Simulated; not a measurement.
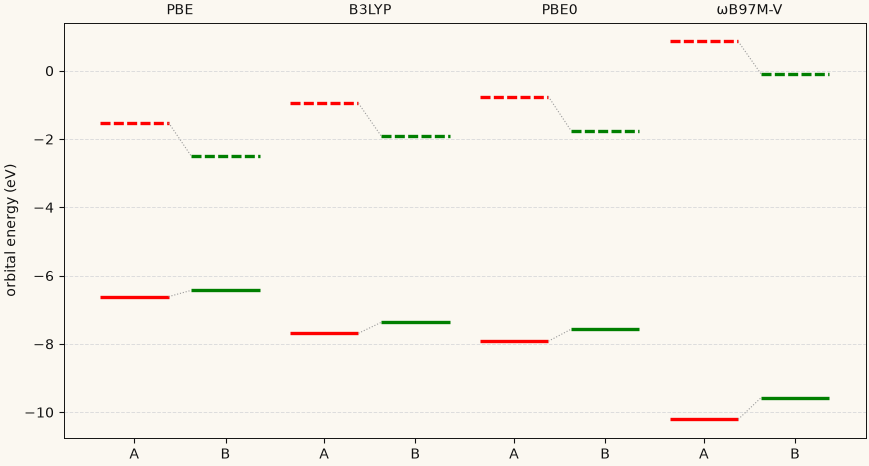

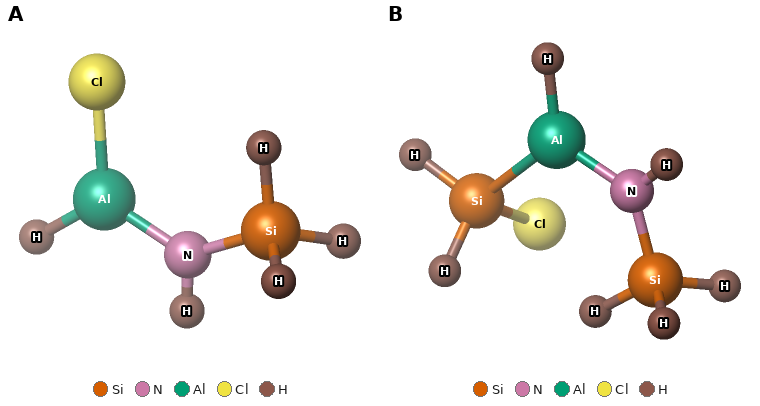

One change: A, AlSiNH₅Cl (SMILES [SiH3][NH][AlH][Cl]), becomes B, AlSi₂NH₇Cl (SMILES [SiH3][NH][AlH][SiH2]Cl). Cl on Al is replaced by SiH₂Cl (bound through Si). HOMO (solid) and LUMO (dashed) computed in def2-TZVPP at PBE0-D4/def2-TZVP geometries, both minima by their frequencies, gas phase. Empty levels above zero depend strongly on the basis.

**What does the change do to HOMO and LUMO?**

PBE: the HOMO rises by 0.19 eV, the LUMO falls by 0.98 eV, and the separation goes from 5.09 to 3.93 eV. B3LYP: the HOMO rises by 0.32 eV, the LUMO falls by 0.96 eV, and the separation goes from 6.74 to 5.45 eV. PBE0: the HOMO rises by 0.35 eV, the LUMO falls by 1.00 eV, and the separation goes from 7.17 to 5.81 eV. ωB97M-V: the HOMO rises by 0.63 eV, the LUMO falls by 0.95 eV, and the separation goes from 11.07 to 9.49 eV.

**Do the functionals agree on the effect?**

They agree on the direction for both levels; the HOMO shift lies between 0.19 and 0.63 eV and the LUMO shift between −1.00 and −0.95 eV, while the separations themselves differ by up to 6.0 eV between functionals.

Caveats: one conformer of each flexible molecule.
